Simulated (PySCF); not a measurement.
## NMR shielding calculation of GeH4S

The run: NMR shielding calculation of GeH4S, SMILES [SH][GeH3]. Method and program: GIAO KT3/pcSseg-1 NMR shielding, non-relativistic, gas phase (PySCF 2.14.0).

The geometry comes from this level: GFN2-xTB. It belongs to a series of runs on one base structure; here: KT3/pcSseg-1; damp 0.1. Figures and captions count atoms from 1; the log counts them from 0 in places.

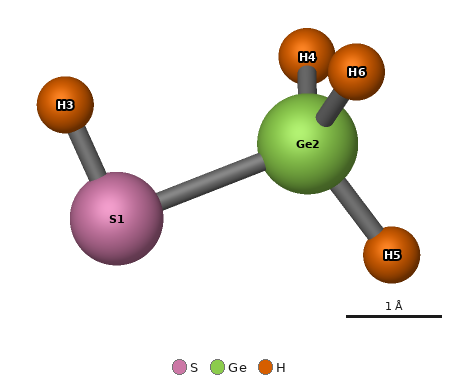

Figure 1. The structure as given in the input (ball-and-stick view, seen at a tilt; atoms are numbered from 1 in the order of the input). Sticks mark near contacts. Bond lengths as drawn: Ge–H 1.49 to 1.50 Å, Ge–S 2.19 Å and H–S 1.33 Å.

Input file:
```
{"job": {"kind": "nmr", "xc": "KT3", "basis": "pcSseg-1", "pop": true, "scf": {"damp": 0.1}}, "charge": 0, "multiplicity": 1}
S      1.458584    -0.846631    -0.287097
Ge    -0.540378     0.018058    -0.024919
H      2.090479     0.215262     0.197830
H     -0.795744     0.337140     1.419495
H     -1.524255    -0.999495    -0.498225
H     -0.685563     1.277656    -0.828659
```

The first line tells a small driver script what to run in PySCF; the rest is the geometry in Å.

Machine: 1 CPU thread, shared host.

Run as:
```bash
OMP_NUM_THREADS=1 python <driver script> task.json out
```

What the program printed:
```
damping 0.10 in the first 6 cycles
final grid: 46272 points
cycle   1  E = -2488.1866610310  dE = -6.182e-01  |g| = 5.759e-01  |ddm| = 2.266e+00
cycle   2  E = -2488.1706232178  dE =  1.604e-02  |g| = 5.592e-01  |ddm| = 8.983e-01
cycle   3  E = -2488.1384954814  dE =  3.213e-02  |g| = 7.152e-01  |ddm| = 1.120e+00
cycle   4  E = -2488.0550709867  dE =  8.342e-02  |g| = 9.358e-01  |ddm| = 1.582e+00
cycle   5  E = -2487.9592401487  dE =  9.583e-02  |g| = 1.246e+00  |ddm| = 2.034e+00
cycle   6  E = -2487.2400289889  dE =  7.192e-01  |g| = 2.087e+00  |ddm| = 3.595e+00
cycle   7  E = -2484.0577083197  dE =  3.182e+00  |g| = 4.025e+00  |ddm| = 6.553e+00
cycle   8  E = -2488.1840613126  dE = -4.126e+00  |g| = 3.223e-01  |ddm| = 5.333e+00
cycle   9  E = -2488.2089783612  dE = -2.492e-02  |g| = 1.773e-01  |ddm| = 6.421e-01
cycle  10  E = -2488.2199164669  dE = -1.094e-02  |g| = 3.457e-02  |ddm| = 2.581e-01
cycle  11  E = -2488.2203174607  dE = -4.010e-04  |g| = 7.928e-03  |ddm| = 5.221e-02
cycle  12  E = -2488.2203367519  dE = -1.929e-05  |g| = 2.932e-03  |ddm| = 1.286e-02
cycle  13  E = -2488.2203392392  dE = -2.487e-06  |g| = 6.930e-04  |ddm| = 4.117e-03
cycle  14  E = -2488.2203393397  dE = -1.005e-07  |g| = 1.689e-04  |ddm| = 9.520e-04
cycle  15  E = -2488.2203393516  dE = -1.194e-08  |g| = 5.038e-05  |ddm| = 3.743e-04
cycle  16  E = -2488.2203393526  dE = -9.441e-10  |g| = 7.378e-06  |ddm| = 7.829e-05
converged SCF energy = -2488.2203393526

GIAO shielding tensors (ppm)
atom      isotropic    diamagn.    paramagn.     s11        s22        s33       span
  0 S      791.392    1058.663    -267.271    679.181    729.913    965.081    285.900
  1 Ge    1498.255    2760.767   -1262.512   1373.077   1476.762   1644.926    271.850
  2 H       32.292      30.043       2.249     23.404     28.769     44.703     21.299
  3 H       27.338      29.442      -2.103     20.263     22.680     39.072     18.808
  4 H       27.794      29.267      -1.473     21.492     22.728     39.162     17.670
  5 H       27.335      29.430      -2.095     20.258     22.671     39.077     18.818
```

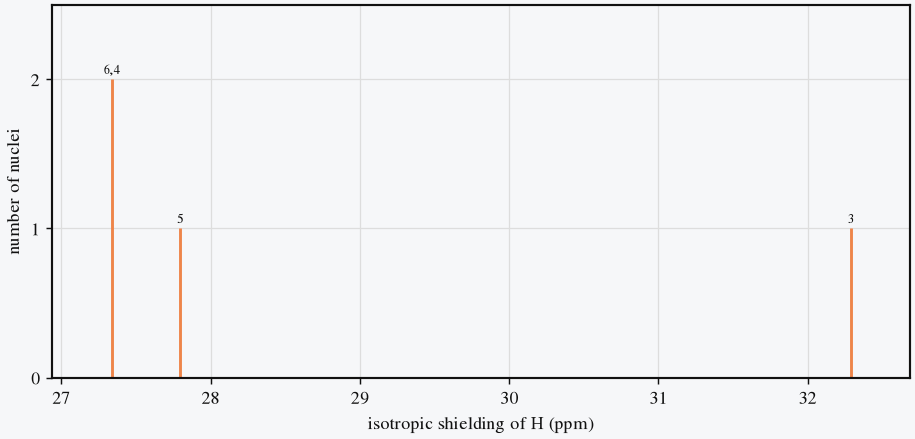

Figure 2. Isotropic shieldings of the hydrogen nuclei in this fixed geometry, labelled by atom number; shielding grows to the right, so chemical shift grows to the left. The least shielded is H6 (27.3 ppm), the most shielded H3 (32.3 ppm).

Key numbers:

```csv
quantity,value
outcome,converged
total energy,−2488.220339 hartree
HOMO,−6.20 eV
LUMO,−0.62 eV
dipole moment,1.31 D
"isotropic shielding, S",791.4 ppm
"isotropic shielding, Ge",1498.3 ppm
"isotropic shielding, H",27.3 to 32.3 ppm
wall time,10 s
peak memory,0.4 GiB
```

Remarks:

Settings chosen away from the usual ones: KT3/pcSseg-1; damp 0.1. Spin–orbit coupling is left out, which matters for the heavy atoms.

Hardware: one thread of Arm Neoverse N1. The machine was shared with other jobs.
